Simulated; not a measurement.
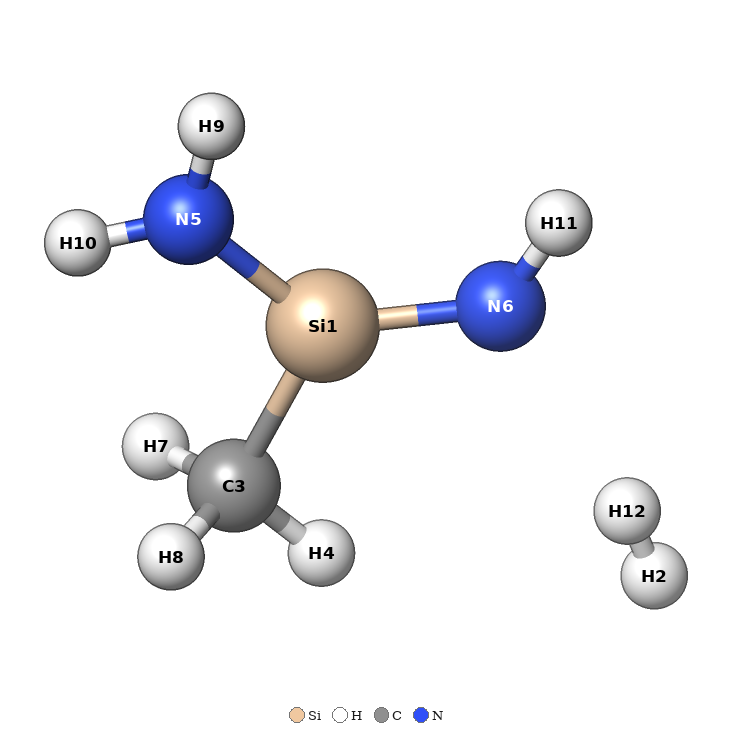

Numbered structure. The geometry was computed by an optimisation with PBE0-D4/def2-TZVP.

What is the geometry at N6?

Answer. N6 has 2 neighbours (Si1 at 1.59, H11 at 1.01 Å); the arrangement is bent.

Describe the coordination of atom 5.

Answer. N5 has 3 neighbours (Si1 at 1.69, H9 at 1.01, H10 at 1.01 Å); the arrangement is trigonal planar.

How are the neighbours of atom 1 arranged?

Answer. Si1 has 3 neighbours (C3 at 1.85, N5 at 1.69, N6 at 1.59 Å); the arrangement is trigonal planar.

What is the geometry at C3?

Answer. C3 has 4 neighbours (Si1 at 1.85, H4 at 1.09, H7 at 1.09, H8 at 1.09 Å); the arrangement is tetrahedral.

Run time: the PBE0-D4/def2-TZVP run behind this (12 atoms in its input) took 75 s of wall time on 4 threads of Arm Neoverse V1. The host was shared, so the time is rough. The program was a development build.
